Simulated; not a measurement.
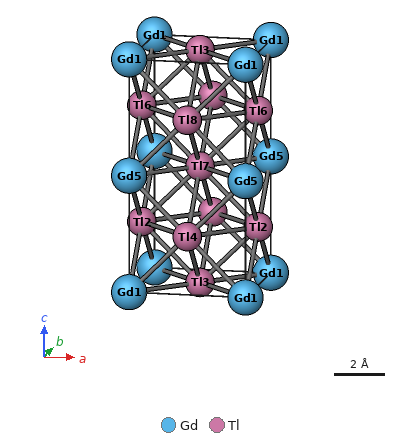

*The starting structure (ball-and-stick view of the cell of the calculation, seen slightly off an axis; atoms are numbered from 1 in the order of the input). An atom can appear more than once, as a periodic image.*

Near neighbours in the periodic cell (some may lie outside the picture): Gd has 12 Tl at 3.40 Å; Tl has 4 Gd at 3.40 Å and 8 Tl at 3.40 Å.

## Run report: GdTl₃, geometry relaxation

The run: geometry relaxation of GdTl₃ (Pm-3m, 8 atoms in the cell). Method and program: DFT PBE+U, scalar-relativistic, plane waves, PAW, Ueff = 6 eV on Gd f, spin-polarised.

Figures and captions count atoms from 1; the log counts them from 0 in places.

Input
```yaml
crystal:
  lattice:
    - [4.8035281308, 0.0, 0.0]
    - [0.0, 4.8035281308, 0.0]
    - [0.0, 0.0, 9.6070562616]
  atoms:
    - { symbol: Gd, position: [0.0, 0.0, 0.0], spin: 7.95 }
    - { symbol: Tl, position: [0.0, 0.5, 0.25] }
    - { symbol: Tl, position: [0.5, 0.5, 0.0] }
    - { symbol: Tl, position: [0.5, 0.0, 0.25] }
    - { symbol: Gd, position: [0.0, 0.0, 0.5], spin: -7.95 }
    - { symbol: Tl, position: [0.0, 0.5, 0.75] }
    - { symbol: Tl, position: [0.5, 0.5, 0.5] }
    - { symbol: Tl, position: [0.5, 0.0, 0.75] }
basis:
  ecutwfc: 420
  ecutrho_ratio: 4
kpoints:
  mp_grid: { grid: [6, 6, 3] }
hamiltonian:
  xc: pbe
  hubbard: { sites: [{ species: Gd, l: f, u_eff: 6.0 }] }
scf:
  occupations: { method: gaussian, width: 0.05 }
  lower_state_search: "off"
output:
  forces: true
  stress: true
  eigenvalues: true
  populations: true
magnetization:
  spin_polarized: true
relax:
  f_tol: 0.01
  max_steps: 40
  cell: { stress_tol: 0.1, fix: [volume] }
checkpoint:
  read: start.run
  write: ck
  compress: false
  write_wavefunctions: false
  write_every: 100000
```

Machine: 2 threads of Arm Neoverse V2, 24 GiB of memory available, shared host.

Command:
```bash
dft run input.yaml --threads 2 --pin off --max-ram 2662MiB --backend cpu --events-out ev --progress --plain --runs-dir out
```

Output
```
Warning: checkpoint.read: spin seed differs: saved a9f5a04ca6aa…, current 47321711f78f…; the loaded state replaces the seed-built initial guess (but the starting_ns of a DFT+U solve that opens without the state's occupation matrices), so the run may converge into the producing seed's basin, or, where the symmetry group that follows from this deck's starting moments and starting_ns does not hold the saved magnetisation, lose that magnetisation at its first build. Where atoms have moved since the state was saved, this difference can also decide whether moments are moved with them. A self-consistent run of this deck without the state starts from its starting moments and, under a DFT+U term, its starting_ns
Gd: projections on atomic orbitals take those of the free atom [Kr 4d10] 4f7 5s2 5p6 5d1 6s2, of charge +0.00 (hamiltonian.pseudopotentials.projection_atoms); the dataset's partial waves leave at most 2.5e-4 of an orbital's norm unspanned inside its sphere
Tl: projections on atomic orbitals take those of the free atom [Xe 4f14] 5d10 6s2 6p1, of charge +0.00 (hamiltonian.pseudopotentials.projection_atoms); the dataset's partial waves leave at most 3.0e-5 of an orbital's norm unspanned inside its sphere
Engine: dft, aarch64-unknown-linux-gnu
Pseudopotentials: kind: paw
Pseudopotential: Gd, paw, valence charge 18, recommended cutoff 420 eV (normal), Gd.paw
Pseudopotential: Tl, paw, valence charge 13, recommended cutoff 420 eV (normal), Tl.paw
Functional definition: PBE
  parameter kappa = 0.804
  parameter beta = 0.06672455060314922
  exchange = pbe_x(kappa = kappa, mu = beta*pi^2/3)
  correlation = pbe_c(beta = beta)
Crystal: 8 atoms, lattice volume = 221.672 Å³
Basis set: ecut = 420 eV, 4277 PW (Γ), exchange–correlation on 72×72×144 points (8 copies of the dense FFT grid, shifted against one another)
Bands: 78, of which v1, the nominal top of the filled ones, is band 57 counted from 1 (56 counted from 0)
Symmetry: 16 space group operations
Space group: P4/mmm (ITA 123), of the structure as read, at distance tolerance 6.1e-5 Å
Magnetic group: BNS 123.348 (UNI 1008), of the structure as read, at distance tolerance 6.1e-5 Å
k-points: 20 of 108
Non-local potential: Gd, projectors of the file, l = 0: 3, l = 1: 2, l = 2: 2, l = 3: 3
Non-local potential: Tl, projectors of the file, l = 0: 2, l = 1: 2, l = 2: 2, l = 3: 1
PAW form: soft (Blöchl's): semilocal exchange-correlation on the pseudo side does not see the compensation charge
PAW one-centre angular grid: Gd, 590 points (default); XC on 64 Gauss nodes
PAW one-centre angular grid: Tl, 590 points (default); XC on 64 Gauss nodes
Initial density: read from a saved state, or passed on in memory by an earlier SCF of this step, an earlier step, the calling program or the single point that the run made first
Stability of the state it starts from, as read at its close in the collinear treatment: not read negative (Ritz values of 1 − χ₀K, real part plus size of imaginary part, from 0.98 to 1.2, by its mixing steps under the symmetry group of the SCF that read it); its run was given moments
Starting moments: Σ|m| = 15.9 μB on 2 of 8 sites; this step starts from the density that it was given
Initial wavefunctions: pseudopotential atomic-orbital guess
Functional: x = pbe(κ = 0.804, μ = 0.2195149727645171), c = pbe(β = 0.06672455060314922)
the translation (0, 0, 0.5) carries every atom to within crystal.symmetry.tolerance of an atom of its element with the starting moment reversed, but both spin channels are solved: the run starts from a saved state that isn't shown to keep it, or this solve from the single point that its walk made first
iter 1 solved again at ethr=4.71e-9 eV; its pass at ethr=3.10e-3 eV (dr2=5.37e-6 eV) is discarded
SCF iter   1: F=—  HF=-87331.188873 eV  |F-HF|=—  |Δ(HF+E_count)|=         —  Δρ=1.93e-6 (↑1.93e-6 ↓1.92e-6)  dr2=3.17e-8  dr2_m=2.26e-9  M=-0.000 μB ∫|m|=14.936 μB  β_m=0.30  ethr=4.71e-9  ⟨swp⟩=4.5  Hψ=23056  notcnv=0
preconditioner: auto → Resta (q_TF=auto, 2.442 Å⁻¹)  ε∞=4.9  [insulator: Δε(μ)=0.049 eV  Ē_g=13.166 eV  σ=0.050 eV  W_gap=0.51  n_scr=54 (ndim 8)  ℏωp=26.2 eV  f_vac=0.000  D(μ)=3.62/eV (n_scr^D=16)  ε∞_Penn≈4.9]
spin=Collinear: Resta preconditioning applied to the charge; magnetization (m = ρ↑ − ρ↓) channel mixes plain (no charge-response kernel on spin).
SCF iter   2: F=-87331.188873 eV  HF=-87331.188873 eV  |F-HF|=6.55e-9  |Δ(HF+E_count)|=   5.34e-7  Δρ=1.56e-6 (↑1.56e-6 ↓1.56e-6)  dr2=2.02e-8  dr2_m=1.51e-9  M=-0.000 μB ∫|m|=14.936 μB  ethr=2.78e-11  ⟨swp⟩=7.2  Hψ=12623  notcnv=0
SCF 1 converged in 2 iterations: F = -87331.188873 eV  dr2 = 2.02e-8
  greatest PAW one-centre occupation: 0.998 electrons in one spin orbital (limit 2), on the Gd atom at site 4 (counted from 0), in its partial waves of l = 0
relax step   1: F+E_penalty+E_count = -87331.18887255 eV  Δ(F+E_penalty+E_count) = +0.000e0 eV  max|allowed force component| = 5.639e-8 eV/Å  Δτ_max = 0.0000 Å  P = +0.050 GPa  Ω = 221.672 Å³  fix = [volume]  reactions: volume +0.050 GPa  (2 SCF iters, dr2 threshold 1.00e-7 eV, accepted)
Initial density: handed on by an earlier stage of this run
Initial wavefunctions: pseudopotential atomic-orbital guess (no wavefunctions were taken with the density)
the translation (0, 0, 0.5) carries every atom to within crystal.symmetry.tolerance of an atom of its element with the starting moment reversed, but both spin channels are solved: the run starts from a saved state that isn't shown to keep it, or this solve from the single point that its walk made first
iter 1 solved again at ethr=4.66e-9 eV; its pass at ethr=3.10e-3 eV (dr2=5.32e-6 eV) is discarded
SCF iter   1: F=—  HF=-87331.188873 eV  |F-HF|=—  |Δ(HF+E_count)|=         —  Δρ=1.55e-6 (↑1.55e-6 ↓1.55e-6)  dr2=2.01e-8  dr2_m=1.50e-9  M=-0.000 μB ∫|m|=14.936 μB  β_m=0.30  ethr=4.66e-9  ⟨swp⟩=4.5  Hψ=23052  notcnv=0
spin=Collinear: Resta preconditioning applied to the charge; magnetization (m = ρ↑ − ρ↓) channel mixes plain (no charge-response kernel on spin).
SCF iter   2: F=—  HF=-87331.188873 eV  |F-HF|=—  |Δ(HF+E_count)|=   4.81e-8  Δρ=1.26e-6 (↑1.26e-6 ↓1.26e-6)  dr2=1.29e-8  dr2_m=1.02e-9  M=-0.000 μB ∫|m|=14.936 μB  β_m=0.65  ethr=1.76e-11  ⟨swp⟩=2.1  Hψ=5015  notcnv=0
SCF iter   3: F=—  HF=-87331.188873 eV  |F-HF|=—  |Δ(HF+E_count)|=   8.70e-9  Δρ=2.75e-7 (↑2.75e-7 ↓2.65e-7)  dr2=4.86e-10  dr2_m=3.80e-11  M=0.000 μB ∫|m|=14.936 μB  β_m=0.58  ethr=1.13e-11  ⟨swp⟩=2.0  Hψ=5412  notcnv=0
SCF iter   4: F=-87331.188873 eV  HF=-87331.188873 eV  |F-HF|=1.46e-11  |Δ(HF+E_count)|=  2.91e-11  Δρ=1.03e-7 (↑1.03e-7 ↓1.03e-7)  dr2=6.44e-11  dr2_m=5.46e-12  M=-0.000 μB ∫|m|=14.936 μB  ethr=1.00e-12  ⟨swp⟩=5.9  Hψ=11958  notcnv=0
SCF 2 converged in 4 iterations: F = -87331.188873 eV  dr2 = 6.44e-11
relax step   2: F+E_penalty+E_count = -87331.18887255 eV  Δ(F+E_penalty+E_count) = -6.097e-9 eV  max|allowed force component| = 4.000e-7 eV/Å  Δτ_max = 0.0000 Å  P = +0.050 GPa  Ω = 221.672 Å³  fix = [volume]  reactions: volume +0.050 GPa  stress off target by 3.59e-2 GPa on what of the cell is left free  SCF on the basis re-selected at this cell (its energy is not comparable with the rows above)  (4 SCF iters)
basis re-selected at this cell: Δ(F+E_penalty+E_count) = -6.097e-9 eV, ΔP = -0.000 GPa vs the last step (what re-selecting the basis moved, of the pressure what is left beyond the Pulay correction that the steps carried, after the strain that the cell walked since its last selection, with what the two solves' SCF thresholds leave and, on support functions, any second-order correction that the steps lacked; it is no measure of the basis error at this ecutwfc). This SCF's stress stands 3.59e-2 GPa from its target on what of the cell is left free (relax.cell.stress_tol is 1.00e-1 GPa) and its largest allowed force component is 4.00e-7 eV/Å (relax.f_tol is 1.00e-2 eV/Å): within both
SCF converged after 4 iterations
Magnetization: -0.0000 μB (57.0000 up, 57.0000 down)
Absolute magnetization: 14.9379 μB (∫|ρ↑−ρ↓|, with the PAW one-centre terms)
Spin contamination: 7.1289 ħ² per cell (⟨S²⟩ above its minimum at these occupations)
Per-site moments (μB) at R_I (Å): [(7.223212744972465, 1.4011005173999713), (-3.5772400545805047e-9, 1.4011005173999713), (0.009848197960877207, 1.4011005173999713), (-3.577240330051232e-9, 1.4011005173999713), (-7.223212864878936, 1.4011005173999713), (-3.577239388293659e-9, 1.4011005173999713), (-0.009848164816948961, 1.4011005173999713), (-3.5772399460672268e-9, 1.4011005173999713)]
Free energy (F): -87331.188873 eV
Harris-Foulkes:  -87331.188873 eV  (|F-HF|=1.46e-11)
Internal energy: -87331.184349 eV  (E = F + TS)
E sigma→0 (E₀):  -87331.186611 eV
Entropy (-TS):   -0.004524 eV (-0.565 meV/atom)
Fermi energy:    12.028498 eV
--- Per-component energies (eV) ---
  E_band       = 22.022458
  E_kinetic    = 2815.828006
  E_local      = -9166.092504  (includes V_loc(G=0)·N_el)
  E_nonlocal   = 2470.505181
  E_hartree    = 3576.890406
  E_xc         = -1851.361270
  E_vxc        = -1360.642458  (∫ρ·V_xc dr)
  E_hubbard    = 0.101867  (on-site DFT+U / exact-exchange correction)
  E_vhub       = -41.865507  (the Hubbard potential's part of the band-sum identity)
  E_paw        = -73886.639375  (= ΣΔE_a)
  E_vpaw       = -1849.491899  (= ΣTr[D̂ρ^β])
  E_aug_tail   = 0.000206  (compensation charges beyond the density's cutoff)
  E_ewald      = -11290.416866
  E_smearing   = -0.004524  (= −TS)
  E_closure    = -0.000000  (closes the sum)
  Σ components = -87331.188873   (vs F -87331.188873, Δ=0.00e0)
--- Forces (eV/Å), atoms counted from 1 ---
  atom   1  Gd    -0.00000000     0.00000000     0.00000000
  atom   2  Tl     0.00000000     0.00000000     0.00000040
  atom   3  Tl     0.00000000    -0.00000000     0.00000000
  atom   4  Tl     0.00000000     0.00000000     0.00000040
  atom   5  Gd    -0.00000000     0.00000000     0.00000000
  atom   6  Tl     0.00000000     0.00000000    -0.00000040
  atom   7  Tl     0.00000000     0.00000000     0.00000000
  atom   8  Tl     0.00000000     0.00000000    -0.00000040
  max |Σ_I F_I| component: 8.84e-29 eV/Å
--- Stress (GPa, compression-positive) ---
        0.068429       0.000000       0.000000
        0.000000       0.068429       0.000000
        0.000000       0.000000       0.014603
  P = ⅓ Tr σ = 0.0505 GPa (0.505 kbar)
--- Band table (eV; the first three rows and the last of 40) ---
  k-point 0 ↑: bands = ["-34.0905", "-30.9247", "-11.4324", "-11.4202", "-11.4202", "-9.0883", "-9.0856", "-9.0856", "0.1017", "0.1181", "0.1181", "0.1239", "0.1839", "0.3250", "0.3275", "0.3367", "0.4243", "0.4637", "0.4637", "0.5181", "0.5462", "0.5462", "0.5468", "0.5528", "0.5813", "0.5959", "0.5959", "0.6785", "0.6785", "0.7433", "0.7596", "0.7691", "0.8108", "0.9588", "1.0178", "1.0178", "1.0269", "1.0271", "2.3733", "3.1732", "3.1764", "3.1776", "3.1776", "3.1839", "3.1852", "3.1852", "3.9143", "4.6519", "7.9692", "7.9741", "8.5312", "10.8128", "10.8142", "10.8142", "10.8610", "10.8610", "11.2850", "12.9245", "13.6939", "13.6939", "13.7207", "14.1545", "14.1545", "14.3390", "14.3720", "14.4157", "14.4157", "14.4497", "14.4879", "14.5741", "14.6163", "14.6163", "14.6433", "15.0513", "15.1209", "15.1811", "16.0532", "16.0532"]
  k-point 1 ↑: bands = ["-34.0905", "-30.9247", "-11.4323", "-11.4202", "-11.4202", "-9.0884", "-9.0856", "-9.0856", "0.1372", "0.1448", "0.1670", "0.1679", "0.1679", "0.2522", "0.3065", "0.3065", "0.3534", "0.3664", "0.3903", "0.4694", "0.5356", "0.5674", "0.6014", "0.6014", "0.6092", "0.6092", "0.6365", "0.7276", "0.7650", "0.7697", "0.7840", "0.7840", "0.8542", "0.9290", "0.9505", "0.9505", "1.0269", "1.0270", "2.5818", "3.1518", "3.1732", "3.1776", "3.1776", "3.1839", "3.1851", "3.1851", "3.2244", "5.6815", "7.1210", "8.0771", "8.3517", "10.8232", "10.8232", "10.9108", "10.9108", "11.3868", "11.8212", "12.3385", "13.2261", "13.4769", "13.4769", "13.7209", "13.9468", "13.9468", "14.3778", "14.4649", "14.4649", "14.4880", "14.5155", "14.5433", "14.5994", "14.5994", "14.6430", "15.1053", "15.7959", "16.0214", "16.4323", "16.4323"]
  k-point 2 ↑: bands = ["-34.0904", "-30.9246", "-11.4318", "-11.4260", "-11.4205", "-9.0946", "-9.0875", "-9.0862", "0.1309", "0.1442", "0.1678", "0.1733", "0.2242", "0.3407", "0.3439", "0.3766", "0.4128", "0.4424", "0.4596", "0.5324", "0.5416", "0.5472", "0.5582", "0.5707", "0.5824", "0.5881", "0.6025", "0.6775", "0.6892", "0.7253", "0.7347", "0.7631", "0.8115", "0.9282", "0.9503", "0.9595", "0.9679", "1.0178", "2.5820", "3.1747", "3.1764", "3.1793", "3.1811", "3.1837", "3.1844", "3.1859", "4.0698", "4.8715", "7.1247", "7.7753", "8.0758", "10.7492", "10.8508", "10.8522", "11.0437", "11.3922", "11.5959", "12.4358", "12.7482", "13.1609", "13.7425", "13.7547", "13.9322", "14.1469", "14.3935", "14.4778", "14.4877", "14.5114", "14.5194", "14.5479", "14.5555", "14.6452", "14.8055", "15.5481", "15.7338", "15.8467", "16.0274", "16.6118"]
  k-point 19 ↓: bands = ["-34.0899", "-30.9238", "-11.4380", "-11.4380", "-11.4280", "-9.1121", "-9.1121", "-9.0815", "0.2740", "0.2785", "0.2785", "0.2820", "0.3285", "0.3285", "0.3599", "0.3686", "0.4102", "0.4102", "0.4319", "0.4615", "0.4615", "0.5275", "0.5699", "0.5857", "0.6141", "0.6393", "0.6393", "0.6439", "0.6439", "0.6464", "0.6796", "0.6856", "0.8200", "0.8328", "0.8328", "0.9217", "0.9269", "0.9269", "3.1763", "3.1763", "3.1784", "3.1784", "3.1802", "3.1833", "3.1907", "5.2175", "5.7767", "5.9030", "5.9030", "6.0873", "6.0873", "8.9409", "9.6201", "9.7253", "10.4152", "10.4152", "11.2405", "11.2405", "11.4273", "14.0266", "14.0543", "14.2671", "14.2671", "14.4710", "14.4710", "14.4844", "14.5006", "14.5154", "14.8099", "14.9430", "14.9430", "15.0641", "15.1251", "15.3650", "15.5625", "15.5625", "16.1131", "16.4310"]
Occupation matrices written to [file]
--- Relaxed structure (1 steps of the walk, 1 accepted, 1 SCFs on fresh bases) ---
  F+E_penalty+E_count = -87331.18887255 eV   max|allowed force component| = 4.000e-7 eV/Å   (the final SCF, on the basis selected at the relaxed cell)
  cell:  # Å, volume = 221.6721 Å³
    - [4.8035281308, 0.0, 0.0]
    - [0.0, 4.8035281308, 0.0]
    - [0.0, 0.0, 9.6070562616]
  atoms:
    - { symbol: Gd, position: [0.0, 0.0, 0.0] }
    - { symbol: Tl, position: [0.0, 0.5, 0.25] }
    - { symbol: Tl, position: [0.5, 0.5, 0.0] }
    - { symbol: Tl, position: [0.5, 0.0, 0.25] }
    - { symbol: Gd, position: [0.0, 0.0, 0.5] }
    - { symbol: Tl, position: [0.0, 0.5, 0.75] }
    - { symbol: Tl, position: [0.5, 0.5, 0.5] }
    - { symbol: Tl, position: [0.5, 0.0, 0.75] }
--- Löwdin populations: 8 sites ---
  site symbol       q [e]    m [muB]
     0     Gd     17.4896     7.3777
     1     Tl     13.1503    -0.0000
     2     Tl     13.1480     0.0055
     3     Tl     13.1503    -0.0000
     4     Gd     17.4896    -7.3777
     5     Tl     13.1503    -0.0000
     6     Tl     13.1480    -0.0055
     7     Tl     13.1503    -0.0000
  spilling = 0.001086 (of n_electrons = 114.000000)
```

File populations.tsv
```
# site	symbol	l	j	q_up	q_dn
# orbitals = lowdin
# n_electrons = 114.000000
# spilling = 0.001086
# projection_atom_Gd: [Kr 4d10] 4f7 5s2 5p6 5d1 6s2
# projection_atom_Tl: [Xe 4f14] 5d10 6s2 6p1
0	Gd	0_5S	-	0.971234	0.974397
0	Gd	0_6S	-	0.190082	0.159582
0	Gd	1_5P	-	2.985006	2.977958
0	Gd	2_5D	-	1.289149	0.927465
0	Gd	3_4F	-	6.998144	0.016543
1	Tl	0_6S	-	0.701037	0.701037
1	Tl	1_6P	-	0.897765	0.897765
1	Tl	2_5D	-	4.976339	4.976339
2	Tl	0_6S	-	0.697091	0.704803
2	Tl	1_6P	-	0.902941	0.890491
2	Tl	2_5D	-	4.976691	4.975945
3	Tl	0_6S	-	0.701037	0.701037
3	Tl	1_6P	-	0.897765	0.897765
3	Tl	2_5D	-	4.976339	4.976339
4	Gd	0_5S	-	0.974397	0.971234
4	Gd	0_6S	-	0.159582	0.190082
4	Gd	1_5P	-	2.977958	2.985006
4	Gd	2_5D	-	0.927465	1.289149
4	Gd	3_4F	-	0.016543	6.998144
5	Tl	0_6S	-	0.701037	0.701037
5	Tl	1_6P	-	0.897765	0.897765
5	Tl	2_5D	-	4.976339	4.976339
6	Tl	0_6S	-	0.704804	0.697091
6	Tl	1_6P	-	0.890491	0.902941
6	Tl	2_5D	-	4.975945	4.976691
7	Tl	0_6S	-	0.701037	0.701037
7	Tl	1_6P	-	0.897765	0.897765
7	Tl	2_5D	-	4.976339	4.976339
```

Trajectory as extended XYZ (Å, eV, eV/Å), 2 frames, from step=1 to step=2
```
8
Lattice="4.8035 0.0000 0.0000 0.0000 4.8035 0.0000 0.0000 0.0000 9.6071" Properties=species:S:1:pos:R:3:forces:R:3 step=1 energy=-87331.18887 pressure_GPa=0.05
Gd    0.0000    0.0000    0.0000    0.0000   0.0000   0.0000
Tl    0.0000    2.4018    2.4018    0.0000   0.0000   0.0000
Tl    2.4018    2.4018    0.0000    0.0000   0.0000   0.0000
Tl    2.4018    0.0000    2.4018    0.0000   0.0000   0.0000
Gd    0.0000    0.0000    4.8035    0.0000   0.0000   0.0000
Tl    0.0000    2.4018    7.2053    0.0000   0.0000   0.0000
Tl    2.4018    2.4018    4.8035    0.0000   0.0000   0.0000
Tl    2.4018    0.0000    7.2053    0.0000   0.0000   0.0000
8
Lattice="4.8035 0.0000 0.0000 0.0000 4.8035 0.0000 0.0000 0.0000 9.6071" Properties=species:S:1:pos:R:3:forces:R:3 step=2 energy=-87331.18887 pressure_GPa=0.05
Gd    0.0000    0.0000    0.0000    0.0000   0.0000   0.0000
Tl    0.0000    2.4018    2.4018    0.0000   0.0000   0.0000
Tl    2.4018    2.4018    0.0000    0.0000   0.0000   0.0000
Tl    2.4018    0.0000    2.4018    0.0000   0.0000   0.0000
Gd    0.0000    0.0000    4.8035    0.0000   0.0000   0.0000
Tl    0.0000    2.4018    7.2053    0.0000   0.0000   0.0000
Tl    2.4018    2.4018    4.8035    0.0000   0.0000   0.0000
Tl    2.4018    0.0000    7.2053    0.0000   0.0000   0.0000
```

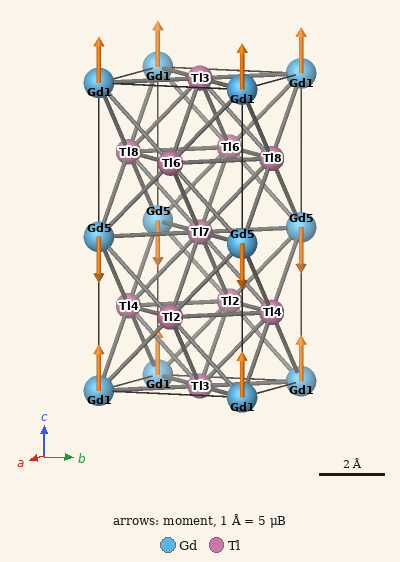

*Magnetic moments of the sites as orange arrows (ball-and-stick view of the cell of the calculation, seen slightly off an axis; atoms are numbered from 1 in the order of the input); small moments hardly show. The run is collinear, so the axis drawn is arbitrary.*

Site moments: Gd5 (−7.22 μB); Gd1 (7.22 μB). They are counted near the atoms and needn't add up to the moment of the cell.

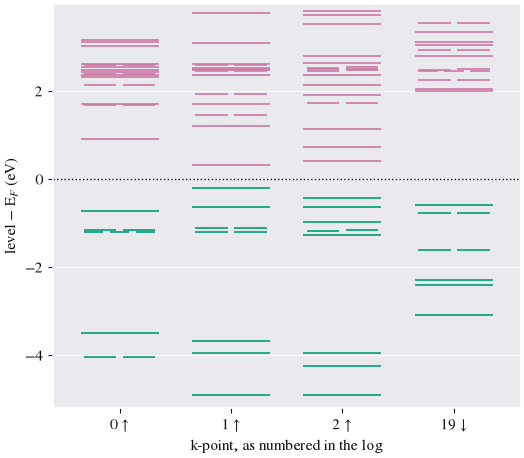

*Kohn–Sham levels near the Fermi level (dotted) at the few k-points that the log prints; levels within 0.02 eV of each other stand side by side.*

The system is metallic on the full mesh.

Key numbers

```tsv
quantity	value
outcome	converged
space group (tolerance 0.01 Å)	Pm-3m (221)
electrons treated	114
free energy	−87331.1889 eV
Fermi energy	12.028 eV
gap on the k-point mesh	none (metallic)
net moment of the cell	0.00 μB
integrated absolute moment	14.94 μB
pressure	0.05 GPa
final volume	221.67 Å³
largest force (length of the vector) at the end	under 0.001 eV/Å
final cell	a = 4.804 Å, b = 4.804 Å, c = 9.607 Å, α = 90.00°, β = 90.00°, γ = 90.00°
wall time	40 s (CPU time 78 s)
peak memory	1 GiB
```

Remarks

DFT+U on an f shell has many self-consistent states, and spin–orbit coupling is left out here.
